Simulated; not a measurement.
System: Au.

The calculation's input:

```
crystal:
  lattice:
    - [2.74841, 0.0, 0.0]
    - [0.0, 2.74841, 0.0]
    - [0.0, 0.0, 2.74841]
  atoms:
    - { symbol: Au, position: [0.5, 0.5, 0.5] }
hamiltonian:
  xc: hse06
  pseudopotentials: { kind: paw_fr }
magnetization:
  noncollinear: true
  spin_orbit: true
kpoints:
  mp_grid: { grid: [4, 4, 4] }
scf:
  occupations: { method: fermi_dirac, width: 0.05 }
output:
  forces: true
  stress: true
  eigenvalues: true
  write_density: true
  write_potential: true
  elf: true
  volumetric_format: npy
```

Below, planes, directions and counts refer to the conventional cell (a = 2.75 Å, b = 2.75 Å, c = 2.75 Å, α = 90.00°, β = 90.00°, γ = 90.00°).

Space group Pm-3m; a generated structure, not necessarily the stable one; computed pressure about −7 GPa in this cell.

The calculation used Kohn-Sham DFT of a periodic cell, HSE06, spin-orbit coupling, built-in PAW.

### What can the converged valence pseudo-density and electron localisation function tell about the bonding?

Au–Au (2.75 Å): ρ is about 0.35 e/Å³ halfway; the ELF is about 0.25 at the midpoint (no localised pair shows between them).

### Metal or insulator at this level of theory?

It is metallic or semimetallic at this level of theory: no gap opens.

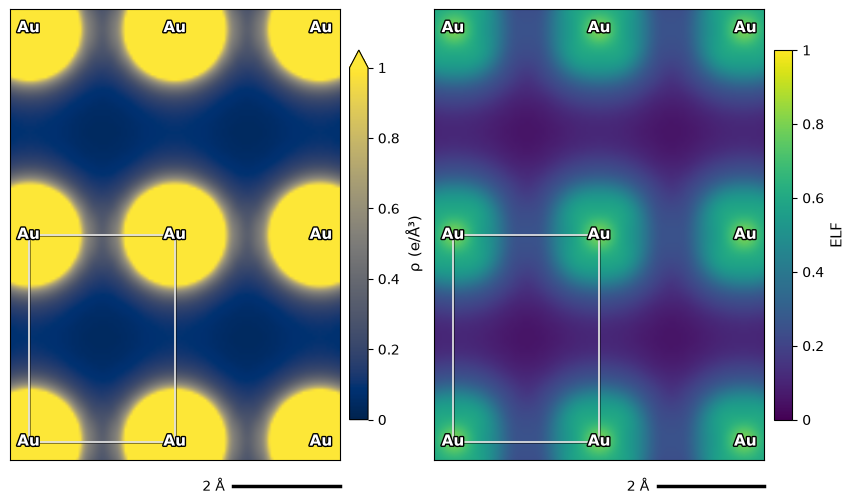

Computed valence pseudo-density and electron localisation function on the (101) plane of the conventional cell, in this order. 

The HSE06 single point with spin-orbit coupling behind this took 10 s of wall time on one NVIDIA H100 GPU, with 2 threads of AMD EPYC 7R13 (Zen 3). The host was shared, so the time is rough. The program was a development build.
